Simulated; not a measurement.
The calculation's input:

```
crystal:
  lattice:
    - [5.55, 0.0, 0.0]
    - [0.0, 5.55, 0.0]
    - [0.0, 0.0, 5.55]
  atoms:
    - { symbol: Si, position: [0.0, 0.0, 0.0] }
    - { symbol: Si, position: [0.0, 0.5, 0.5] }
    - { symbol: Si, position: [0.5, 0.0, 0.5] }
    - { symbol: Si, position: [0.5, 0.5, 0.0] }
    - { symbol: Si, position: [0.25, 0.25, 0.25] }
    - { symbol: Si, position: [0.25, 0.75, 0.75] }
    - { symbol: Si, position: [0.75, 0.25, 0.75] }
    - { symbol: Si, position: [0.75, 0.75, 0.25] }
scf:
  occupations: { method: gaussian, width: 0.02 }
output:
  forces: true
  stress: true
  eigenvalues: true
  write_density: true
  write_potential: true
  elf: true
  volumetric_format: npy
kpoints:
  mp_grid: { grid: [6, 6, 6] }
hamiltonian:
  xc: lda
relax:
  f_tol: 0.01
  adjacent_minimum: "off"
  cell: { stress_tol: 0.03, fix: [shape] }
```

Launched as:

```sh
dft run input.yaml --threads 4 --pin off --max-ram 12288MiB --backend cpu --events-out ev --progress --plain --runs-dir out
```

Below, planes, directions and counts refer to the conventional cell (a = 5.40 Å, b = 5.40 Å, c = 5.40 Å, α = 90.00°, β = 90.00°, γ = 90.00°).

The fields are those of the relaxed geometry.

Space group Fd-3m; a generated structure, not necessarily the stable one.

Theory: DFT LDA, scalar-relativistic, plane waves, PAW.

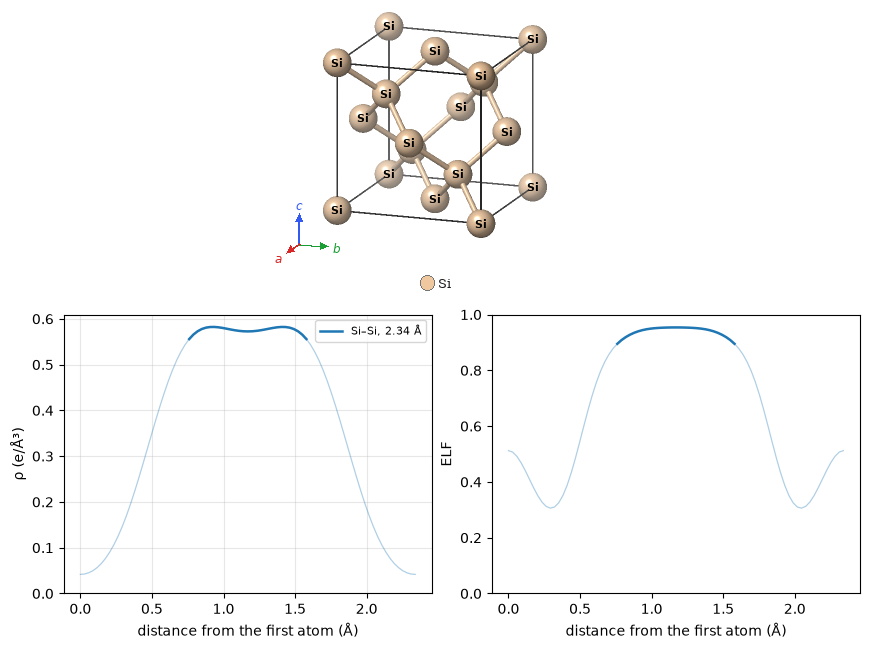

Si. Valence electron density and ELF along straight lines between neighbouring atoms. Thin, pale parts lie inside the atomic spheres. The structure is drawn too.

Core electrons are frozen (PAW), and the valence fields are smoothed inside the atomic spheres.

> What kind of bonding do the profiles show?

Si–Si (2.34 Å): ρ is about 0.57 e/Å³ halfway; the ELF peaks at about 0.95 between the atoms: a covalent bond.

The LDA cell relaxation behind this (8 atoms in its input) took 9 s on 4 threads of Arm Neoverse V1, with a peak memory of 0.46 GiB. The host was shared, and the program was a development build.
